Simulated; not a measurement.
# Run report: Al16BH3, molecular dynamics (part 1 of 2)

System: Al16BH3 (slab, 20 atoms in the cell).
Method: DFT PBE, scalar-relativistic, plane waves, PAW, PAW set soft_1, no spin polarisation.

The input holds or restrains some coordinates. It belongs to a series of runs on one base structure; here: dynamics from the start.

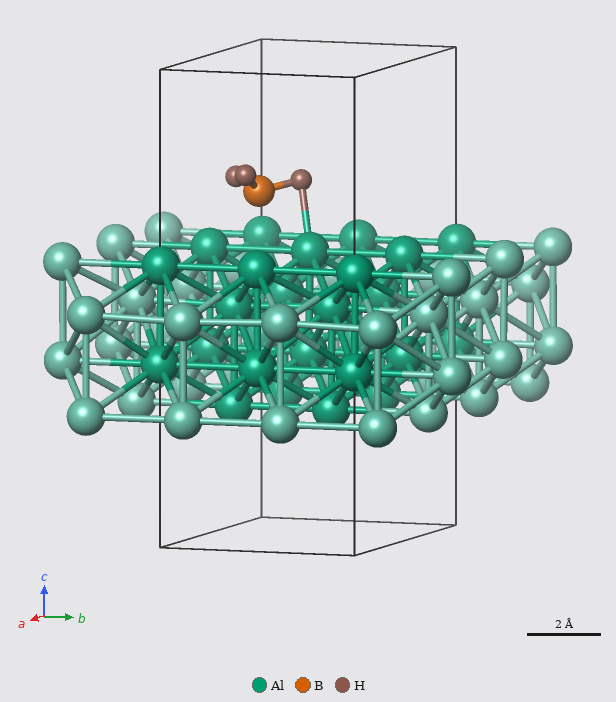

**Figure 1.** The structure as given in the input (ball-and-stick view of the cell of the calculation, with the vacuum cut short, seen slightly off an axis; neighbours outside the cell are drawn fainter).

**Input**
```yaml
accuracy: low
crystal:
  lattice:
    - [8.1, 0.0, 0.0]
    - [0.0, 5.727565, 0.0]
    - [0.0, 0.0, 16.295674]
  atoms:
    - { symbol: Al, position: [0.25, 0.25, 0.061366] }
    - { symbol: Al, position: [0.75, 0.25, 0.061366] }
    - { symbol: Al, position: [0.25, 0.75, 0.061366] }
    - { symbol: Al, position: [0.75, 0.75, 0.061366] }
    - { symbol: Al, position: [-0.00062289, -0.00081224, 0.14071241] }
    - { symbol: Al, position: [0.4991581, -0.00359577, 0.1432262] }
    - { symbol: Al, position: [-0.00067005, 0.50122164, 0.1407935] }
    - { symbol: Al, position: [0.49913823, 0.50347091, 0.14311181] }
    - { symbol: Al, position: [0.24991937, 0.25002564, 0.22926603] }
    - { symbol: Al, position: [0.74555435, 0.25008755, 0.2302587] }
    - { symbol: Al, position: [0.24946451, 0.75002329, 0.23418342] }
    - { symbol: Al, position: [0.74394387, 0.75015746, 0.23572594] }
    - { symbol: Al, position: [-0.00248595, 0.00312902, 0.30896759] }
    - { symbol: Al, position: [0.49392437, -0.00793165, 0.31430348] }
    - { symbol: Al, position: [-0.00252914, 0.49690948, 0.30911618] }
    - { symbol: Al, position: [0.49399395, 0.50800035, 0.31421556] }
    - { symbol: B, position: [0.50342059, 0.24987907, 0.41381818] }
    - { symbol: H, position: [0.63573636, 0.24898722, 0.44755373] }
    - { symbol: H, position: [0.41618213, 0.42097477, 0.4304271] }
    - { symbol: H, position: [0.41242745, 0.08461625, 0.43186321] }
basis:
  ecutwfc: 420.0
kpoints:
  mp_grid: { grid: [2, 2, 1] }
hamiltonian:
  xc: pbe
  pseudopotentials: { kind: paw, paw: { folder: soft_1 } }
scf:
  occupations: { method: fermi_dirac, width: 0.05 }
  lower_state_search: "off"
md:
  timestep: 0.5
  n_steps: 110
  ensemble: nvt_langevin
  temperature: 500.0
  initial_velocities: maxwell_boltzmann
  seed: 739226
  friction: 0.01
  constraints: [{ sites: [0, 1, 2, 3] }]
```

Machine: 1 thread of Arm Neoverse V2, 24 GiB of memory available, shared host.

Command:
```bash
dft run input.yaml --threads 1 --pin off --max-ram 3072MiB --backend cpu --events-out ev --progress --plain --runs-dir out
```

**Output**
```
Warning: md: disabling space-group detection — thermal motion breaks the input geometry's symmetry, so no spatial operation reduces the k-mesh or symmetrises the density; time reversal is kept, so that k and −k are solved as one point where they differ and the mesh holds both, and exact exchange and, on two spinor components, a DFT+U term hold to it where the run has them: on two components no moment then forms, and a state that bears one, which a typed moment (crystal.atoms[].spin; refused beside efield: under a hybrid functional) reaches, can lie lower, under hf by electronvolts; crystal.symmetry.detect: false (a key that needs symmetry detection or time reversal refuses this as the deck is read) with time_reversal: false beside it drops time reversal too
Engine: dft, aarch64-unknown-linux-gnu
Pseudopotentials: kind: paw
Pseudopotential: Al, paw, valence charge 3, recommended cutoff 420 eV (normal), [file]
Pseudopotential: B, paw, valence charge 3, recommended cutoff 420 eV (normal), [file]
Pseudopotential: H, paw, valence charge 1, recommended cutoff 420 eV (normal), [file]
Functional definition: PBE
  parameter kappa = 0.804
  parameter beta = 0.06672455060314922
  exchange = pbe_x(kappa = kappa, mu = beta*pi^2/3)
  correlation = pbe_c(beta = beta)
Crystal: 20 atoms, lattice volume = 756.010 Å³
Basis set: ecut = 420 eV, 14851 PW (Γ), exchange–correlation on 120×80×240 points (8 copies of the dense FFT grid, shifted against one another)
Bands: 47, of which v1, the nominal top of the filled ones, is band 27 counted from 1 (26 counted from 0)
Symmetry: 1 space group operations
k-points: 4
Non-local potential: Al, projectors of the file, l = 0: 2, l = 1: 2, l = 2: 1
Non-local potential: B, projectors of the file, l = 0: 2, l = 1: 2, l = 2: 1
Non-local potential: H, projectors of the file, l = 0: 2, l = 1: 1
PAW form: soft (Blöchl's): semilocal exchange-correlation on the pseudo side does not see the compensation charge
PAW one-centre angular grid: Al, 110 points (default); XC on 64 Gauss nodes
PAW one-centre angular grid: B, 110 points (default); XC on 64 Gauss nodes
PAW one-centre angular grid: H, 110 points (default); XC on 64 Gauss nodes
Initial density: superposition of atomic densities (neutral atoms: chi_scale 0, normalization atom)
Initial wavefunctions: pseudopotential atomic-orbital guess
Functional: x = pbe(κ = 0.804, μ = 0.2195149727645171), c = pbe(β = 0.06672455060314922)
SCF iter   1: F=—  HF=-8804.551612 eV  |F-HF|=—  |Δ(HF+E_count)|=         —  Δρ=3.22e-2  dr2=2.56e1  ethr=3.10e-3  ⟨swp⟩=7.2  Hψ=1041  notcnv=0  defer=18
preconditioner: auto → LDOS  [metal: Δε(μ)=0.051 eV  Ē_g=7.083 eV  σ=0.050 eV  W_gap=0.25  n_scr=70 (ndim 8)  ℏωp=9.9 eV  f_vac=0.404  D(μ)=11.28/eV (n_scr^D=62)  β→1.0]
SCF iter   2: F=—  HF=-8799.856400 eV  |F-HF|=—  |Δ(HF+E_count)|=    4.70e0  Δρ=1.92e-2  dr2=8.24e0  ethr=3.10e-3  ⟨swp⟩=4.0  Hψ=571  notcnv=0  defer=28
SCF iter   3: F=—  HF=-8798.469436 eV  |F-HF|=—  |Δ(HF+E_count)|=    1.39e0  Δρ=3.75e-3  dr2=3.65e-1  ethr=3.10e-3  ⟨swp⟩=4.2  Hψ=424  notcnv=0  defer=30
SCF iter   4: F=—  HF=-8798.425756 eV  |F-HF|=—  |Δ(HF+E_count)|=   4.37e-2  Δρ=1.61e-3  dr2=9.42e-2  ethr=6.75e-4  ⟨swp⟩=2.8  Hψ=289  notcnv=0  defer=30
SCF iter   5: F=—  HF=-8798.416074 eV  |F-HF|=—  |Δ(HF+E_count)|=   9.68e-3  Δρ=4.57e-4  dr2=8.04e-3  ethr=1.74e-4  ⟨swp⟩=2.0  Hψ=304  notcnv=0  defer=32
SCF iter   6: F=—  HF=-8798.415894 eV  |F-HF|=—  |Δ(HF+E_count)|=   1.80e-4  Δρ=1.70e-4  dr2=6.06e-4  ethr=1.49e-5  ⟨swp⟩=2.0  Hψ=280  notcnv=0  defer=32
SCF iter   7: F=—  HF=-8798.416042 eV  |F-HF|=—  |Δ(HF+E_count)|=   1.47e-4  Δρ=4.51e-5  dr2=3.49e-5  ethr=1.12e-6  ⟨swp⟩=2.2  Hψ=244  notcnv=0  defer=32
SCF iter   8: F=—  HF=-8798.415977 eV  |F-HF|=—  |Δ(HF+E_count)|=   6.45e-5  Δρ=1.54e-5  dr2=4.71e-6  ethr=6.46e-8  ⟨swp⟩=2.2  Hψ=281  notcnv=0  defer=32
SCF iter   9: F=—  HF=-8798.415946 eV  |F-HF|=—  |Δ(HF+E_count)|=   3.13e-5  Δρ=4.52e-6  dr2=3.80e-7  ethr=8.73e-9  ⟨swp⟩=2.0  Hψ=252  notcnv=0  defer=32
SCF iter  10: F=—  HF=-8798.415946 eV  |F-HF|=—  |Δ(HF+E_count)|=   1.69e-7  Δρ=1.41e-6  dr2=2.31e-8  ethr=7.04e-10  ⟨swp⟩=2.0  Hψ=252  notcnv=0  defer=32
SCF iter  11: F=-8798.415946 eV  HF=-8798.415946 eV  |F-HF|=3.27e-11  |Δ(HF+E_count)|=   2.36e-8  Δρ=4.42e-7  dr2=3.64e-9  ethr=3.70e-11  ⟨swp⟩=5.0  Hψ=575  notcnv=0
SCF 1 converged in 11 iterations: F = -8798.415946 eV  dr2 = 3.64e-9
  greatest PAW one-centre occupation: 0.535 electrons in one spin orbital (limit 2), on the B atom at site 16 (counted from 0), in its partial waves of l = 0
md step     0: t =     0.00 fs  T =   500.0 K  F+E_penalty+E_count = -8798.41594612 eV  E_kin = 1.034080 eV  (11 SCF iters)
Initial density: handed on by an earlier stage of this run
Initial wavefunctions: those handed on with the density
iter 1 solved again at ethr=2.63e-5 eV; its pass at ethr=3.10e-3 eV (dr2=1.42e-2 eV) is discarded
SCF iter   1: F=—  HF=-8798.409728 eV  |F-HF|=—  |Δ(HF+E_count)|=         —  Δρ=1.14e-3  dr2=1.42e-2  ethr=2.63e-5  ⟨swp⟩=7.5  Hψ=946  notcnv=0  defer=3
preconditioner: auto → LDOS  [insulator: Δε(μ)=0.294 eV  Ē_g=6.572 eV  σ=0.050 eV  W_gap=0.90  n_scr=70 (ndim 8)  ℏωp=9.9 eV  f_vac=0.441  D(μ)=1.62/eV (n_scr^D=2)  ε∞_Penn≈3.3  β→1.0]
SCF iter   2: F=—  HF=-8798.408648 eV  |F-HF|=—  |Δ(HF+E_count)|=   1.08e-3  Δρ=7.68e-4  dr2=9.65e-3  ethr=2.62e-5  ⟨swp⟩=2.0  Hψ=366  notcnv=0  defer=1
SCF iter   3: F=—  HF=-8798.406130 eV  |F-HF|=—  |Δ(HF+E_count)|=   2.52e-3  Δρ=5.72e-5  dr2=4.03e-5  ethr=1.79e-5  ⟨swp⟩=2.0  Hψ=295  notcnv=0  defer=1
SCF iter   4: F=—  HF=-8798.406043 eV  |F-HF|=—  |Δ(HF+E_count)|=   8.69e-5  Δρ=1.65e-5  dr2=7.59e-6  ethr=7.46e-8  ⟨swp⟩=2.0  Hψ=292  notcnv=0  defer=1
SCF iter   5: F=—  HF=-8798.406011 eV  |F-HF|=—  |Δ(HF+E_count)|=   3.14e-5  Δρ=4.00e-6  dr2=2.54e-7  ethr=1.40e-8  ⟨swp⟩=2.5  Hψ=231  notcnv=0  defer=1
SCF iter   6: F=-8798.406012 eV  HF=-8798.406012 eV  |F-HF|=2.37e-9  |Δ(HF+E_count)|=   4.03e-8  Δρ=9.68e-7  dr2=1.18e-8  ethr=3.70e-11  ⟨swp⟩=5.8  Hψ=654  notcnv=0
SCF 2 converged in 6 iterations: F = -8798.406012 eV  dr2 = 1.18e-8
  greatest PAW one-centre occupation: 0.541 electrons in one spin orbital (limit 2), on the B atom at site 16 (counted from 0), in its partial waves of l = 0
md step     1: t =     0.50 fs  T =   500.7 K  F+E_penalty+E_count = -8798.40601152 eV  E_kin = 1.035611 eV  (6 SCF iters)
[... from here on the SCF iterations and repeated set-up lines of each step are left out, up to the last step ...]
md step     2: t =     1.00 fs  T =   469.6 K  F+E_penalty+E_count = -8798.37776915 eV  E_kin = 0.971241 eV  (6 SCF iters)
md step     3: t =     1.50 fs  T =   429.4 K  F+E_penalty+E_count = -8798.33766562 eV  E_kin = 0.887983 eV  (6 SCF iters)
md step     4: t =     2.00 fs  T =   416.2 K  F+E_penalty+E_count = -8798.29214148 eV  E_kin = 0.860710 eV  (6 SCF iters)
md step     5: t =     2.50 fs  T =   383.7 K  F+E_penalty+E_count = -8798.24650794 eV  E_kin = 0.793500 eV  (4 SCF iters)
md step     6: t =     3.00 fs  T =   364.7 K  F+E_penalty+E_count = -8798.21326108 eV  E_kin = 0.754356 eV  (4 SCF iters)
md step     7: t =     3.50 fs  T =   346.2 K  F+E_penalty+E_count = -8798.20233719 eV  E_kin = 0.716048 eV  (4 SCF iters)
md step     8: t =     4.00 fs  T =   369.8 K  F+E_penalty+E_count = -8798.21258401 eV  E_kin = 0.764828 eV  (4 SCF iters)
md step     9: t =     4.50 fs  T =   370.5 K  F+E_penalty+E_count = -8798.23703542 eV  E_kin = 0.766181 eV  (4 SCF iters)
md step    10: t =     5.00 fs  T =   380.6 K  F+E_penalty+E_count = -8798.26656529 eV  E_kin = 0.787132 eV  (6 SCF iters)
md step    11: t =     5.50 fs  T =   398.9 K  F+E_penalty+E_count = -8798.29370342 eV  E_kin = 0.824913 eV  (4 SCF iters)
md step    12: t =     6.00 fs  T =   426.4 K  F+E_penalty+E_count = -8798.31136910 eV  E_kin = 0.881796 eV  (4 SCF iters)
md step    13: t =     6.50 fs  T =   424.6 K  F+E_penalty+E_count = -8798.31545222 eV  E_kin = 0.878063 eV  (4 SCF iters)
md step    14: t =     7.00 fs  T =   423.9 K  F+E_penalty+E_count = -8798.30430198 eV  E_kin = 0.876783 eV  (4 SCF iters)
md step    15: t =     7.50 fs  T =   407.1 K  F+E_penalty+E_count = -8798.27813752 eV  E_kin = 0.842049 eV  (4 SCF iters)
md step    16: t =     8.00 fs  T =   371.6 K  F+E_penalty+E_count = -8798.24079192 eV  E_kin = 0.768609 eV  (4 SCF iters)
md step    17: t =     8.50 fs  T =   364.3 K  F+E_penalty+E_count = -8798.19729664 eV  E_kin = 0.753388 eV  (4 SCF iters)
md step    18: t =     9.00 fs  T =   343.2 K  F+E_penalty+E_count = -8798.15394669 eV  E_kin = 0.709753 eV  (4 SCF iters)
md step    19: t =     9.50 fs  T =   341.4 K  F+E_penalty+E_count = -8798.11621157 eV  E_kin = 0.706038 eV  (4 SCF iters)
md step    20: t =    10.00 fs  T =   328.2 K  F+E_penalty+E_count = -8798.08730745 eV  E_kin = 0.678782 eV  (6 SCF iters)
md step    21: t =    10.50 fs  T =   321.2 K  F+E_penalty+E_count = -8798.06878612 eV  E_kin = 0.664270 eV  (4 SCF iters)
md step    22: t =    11.00 fs  T =   317.8 K  F+E_penalty+E_count = -8798.05973350 eV  E_kin = 0.657293 eV  (4 SCF iters)
md step    23: t =    11.50 fs  T =   308.1 K  F+E_penalty+E_count = -8798.05886160 eV  E_kin = 0.637255 eV  (4 SCF iters)
md step    24: t =    12.00 fs  T =   317.2 K  F+E_penalty+E_count = -8798.06472938 eV  E_kin = 0.656120 eV  (4 SCF iters)
md step    25: t =    12.50 fs  T =   343.0 K  F+E_penalty+E_count = -8798.07727192 eV  E_kin = 0.709423 eV  (4 SCF iters)
md step    26: t =    13.00 fs  T =   357.0 K  F+E_penalty+E_count = -8798.09295104 eV  E_kin = 0.738277 eV  (4 SCF iters)
md step    27: t =    13.50 fs  T =   354.6 K  F+E_penalty+E_count = -8798.10639682 eV  E_kin = 0.733292 eV  (4 SCF iters)
md step    28: t =    14.00 fs  T =   367.0 K  F+E_penalty+E_count = -8798.11356327 eV  E_kin = 0.758960 eV  (4 SCF iters)
md step    29: t =    14.50 fs  T =   406.3 K  F+E_penalty+E_count = -8798.10921436 eV  E_kin = 0.840347 eV  (4 SCF iters)
md step    30: t =    15.00 fs  T =   375.2 K  F+E_penalty+E_count = -8798.08883360 eV  E_kin = 0.775876 eV  (6 SCF iters)
md step    31: t =    15.50 fs  T =   366.7 K  F+E_penalty+E_count = -8798.04934301 eV  E_kin = 0.758333 eV  (4 SCF iters)
md step    32: t =    16.00 fs  T =   332.8 K  F+E_penalty+E_count = -8797.99047402 eV  E_kin = 0.688275 eV  (4 SCF iters)
md step    33: t =    16.50 fs  T =   292.5 K  F+E_penalty+E_count = -8797.91923377 eV  E_kin = 0.604847 eV  (4 SCF iters)
md step    34: t =    17.00 fs  T =   272.8 K  F+E_penalty+E_count = -8797.84557107 eV  E_kin = 0.564231 eV  (5 SCF iters)
md step    35: t =    17.50 fs  T =   249.6 K  F+E_penalty+E_count = -8797.78391547 eV  E_kin = 0.516137 eV  (4 SCF iters)
md step    36: t =    18.00 fs  T =   233.6 K  F+E_penalty+E_count = -8797.74488838 eV  E_kin = 0.483021 eV  (4 SCF iters)
md step    37: t =    18.50 fs  T =   218.5 K  F+E_penalty+E_count = -8797.73192943 eV  E_kin = 0.451841 eV  (4 SCF iters)
md step    38: t =    19.00 fs  T =   214.3 K  F+E_penalty+E_count = -8797.74376376 eV  E_kin = 0.443115 eV  (4 SCF iters)
md step    39: t =    19.50 fs  T =   229.9 K  F+E_penalty+E_count = -8797.77105473 eV  E_kin = 0.475431 eV  (4 SCF iters)
md step    40: t =    20.00 fs  T =   227.4 K  F+E_penalty+E_count = -8797.80465310 eV  E_kin = 0.470237 eV  (6 SCF iters)
md step    41: t =    20.50 fs  T =   259.0 K  F+E_penalty+E_count = -8797.83761653 eV  E_kin = 0.535722 eV  (4 SCF iters)
md step    42: t =    21.00 fs  T =   263.8 K  F+E_penalty+E_count = -8797.86207156 eV  E_kin = 0.545511 eV  (4 SCF iters)
md step    43: t =    21.50 fs  T =   264.2 K  F+E_penalty+E_count = -8797.87178474 eV  E_kin = 0.546474 eV  (4 SCF iters)
md step    44: t =    22.00 fs  T =   254.1 K  F+E_penalty+E_count = -8797.86447121 eV  E_kin = 0.525437 eV  (4 SCF iters)
md step    45: t =    22.50 fs  T =   233.2 K  F+E_penalty+E_count = -8797.84132374 eV  E_kin = 0.482211 eV  (4 SCF iters)
md step    46: t =    23.00 fs  T =   202.5 K  F+E_penalty+E_count = -8797.80703042 eV  E_kin = 0.418870 eV  (4 SCF iters)
md step    47: t =    23.50 fs  T =   182.7 K  F+E_penalty+E_count = -8797.76787212 eV  E_kin = 0.377791 eV  (4 SCF iters)
md step    48: t =    24.00 fs  T =   159.8 K  F+E_penalty+E_count = -8797.72864257 eV  E_kin = 0.330525 eV  (4 SCF iters)
md step    49: t =    24.50 fs  T =   166.6 K  F+E_penalty+E_count = -8797.69285956 eV  E_kin = 0.344636 eV  (4 SCF iters)
md step    50: t =    25.00 fs  T =   157.1 K  F+E_penalty+E_count = -8797.66523142 eV  E_kin = 0.324873 eV  (6 SCF iters)
md step    51: t =    25.50 fs  T =   153.2 K  F+E_penalty+E_count = -8797.65327043 eV  E_kin = 0.316887 eV  (4 SCF iters)
md step    52: t =    26.00 fs  T =   140.3 K  F+E_penalty+E_count = -8797.65614714 eV  E_kin = 0.290143 eV  (4 SCF iters)
md step    53: t =    26.50 fs  T =   143.5 K  F+E_penalty+E_count = -8797.66843151 eV  E_kin = 0.296682 eV  (4 SCF iters)
md step    54: t =    27.00 fs  T =   152.8 K  F+E_penalty+E_count = -8797.69042531 eV  E_kin = 0.316100 eV  (4 SCF iters)
md step    55: t =    27.50 fs  T =   160.0 K  F+E_penalty+E_count = -8797.72150587 eV  E_kin = 0.330946 eV  (4 SCF iters)
md step    56: t =    28.00 fs  T =   189.9 K  F+E_penalty+E_count = -8797.75778336 eV  E_kin = 0.392744 eV  (4 SCF iters)
md step    57: t =    28.50 fs  T =   212.4 K  F+E_penalty+E_count = -8797.79348833 eV  E_kin = 0.439208 eV  (4 SCF iters)
md step    58: t =    29.00 fs  T =   227.5 K  F+E_penalty+E_count = -8797.82372817 eV  E_kin = 0.470514 eV  (4 SCF iters)
md step    59: t =    29.50 fs  T =   241.8 K  F+E_penalty+E_count = -8797.84446780 eV  E_kin = 0.500182 eV  (4 SCF iters)
md step    60: t =    30.00 fs  T =   260.4 K  F+E_penalty+E_count = -8797.85169751 eV  E_kin = 0.538513 eV  (6 SCF iters)
md step    61: t =    30.50 fs  T =   263.6 K  F+E_penalty+E_count = -8797.84323136 eV  E_kin = 0.545215 eV  (4 SCF iters)
md step    62: t =    31.00 fs  T =   255.3 K  F+E_penalty+E_count = -8797.81976430 eV  E_kin = 0.527995 eV  (4 SCF iters)
md step    63: t =    31.50 fs  T =   235.3 K  F+E_penalty+E_count = -8797.78394266 eV  E_kin = 0.486561 eV  (4 SCF iters)
md step    64: t =    32.00 fs  T =   222.4 K  F+E_penalty+E_count = -8797.74298164 eV  E_kin = 0.459894 eV  (4 SCF iters)
md step    65: t =    32.50 fs  T =   206.4 K  F+E_penalty+E_count = -8797.70509044 eV  E_kin = 0.426945 eV  (4 SCF iters)
md step    66: t =    33.00 fs  T =   200.6 K  F+E_penalty+E_count = -8797.67698299 eV  E_kin = 0.414812 eV  (4 SCF iters)
md step    67: t =    33.50 fs  T =   221.1 K  F+E_penalty+E_count = -8797.66372865 eV  E_kin = 0.457344 eV  (4 SCF iters)
md step    68: t =    34.00 fs  T =   232.5 K  F+E_penalty+E_count = -8797.66979829 eV  E_kin = 0.480820 eV  (4 SCF iters)
md step    69: t =    34.50 fs  T =   248.6 K  F+E_penalty+E_count = -8797.69378724 eV  E_kin = 0.514229 eV  (4 SCF iters)
preconditioner: auto → LDOS  [insulator: Δε(μ)=0.282 eV  Ē_g=6.566 eV  σ=0.050 eV  W_gap=0.89  n_scr=70 (ndim 8)  ℏωp=9.9 eV  f_vac=0.442  D(μ)=2.01/eV (n_scr
[...]
SCF iter   3: F=—  HF=-8797.773725 eV  |F-HF|=—  |Δ(HF+E_count)|=   1.47e-4  Δρ=3.13e-5  dr2=1.60e-5  ethr=1.14e-6  ⟨swp⟩=2.0  Hψ=310  notcnv=0  defer=1
SCF iter   4: F=—  HF=-8797.773687 eV  |F-HF|=—  |Δ(HF+E_count)|=   3.82e-5  Δρ=6.04e-6  dr2=6.31e-7  ethr=2.97e-8  ⟨swp⟩=2.0  Hψ=286  notcnv=0  defer=1
SCF iter   5: F=—  HF=-8797.773687 eV  |F-HF|=—  |Δ(HF+E_count)|=   2.50e-9  Δρ=1.80e-6  dr2=3.79e-8  ethr=1.17e-9  ⟨swp⟩=2.2  Hψ=304  notcnv=0  defer=1
SCF iter   6: F=-8797.773687 eV  HF=-8797.773687 eV  |F-HF|=5.80e-10  |Δ(HF+E_count)|=   2.09e-8  Δρ=4.93e-7  dr2=3.60e-9  ethr=3.70e-11  ⟨swp⟩=5.0  Hψ=601  notcnv=0
SCF 111 converged in 6 iterations: F = -8797.773687 eV  dr2 = 3.60e-9
md step   110: t =    55.00 fs  T =   370.8 K  F+E_penalty+E_count = -8797.77368707 eV  E_kin = 0.766800 eV  (6 SCF iters)
```

Time and hardware: the PBE dynamics run behind this (20 atoms in its input) took 9.3 min on one thread of Arm Neoverse V2. The machine was shared with other jobs. The program was a development build.
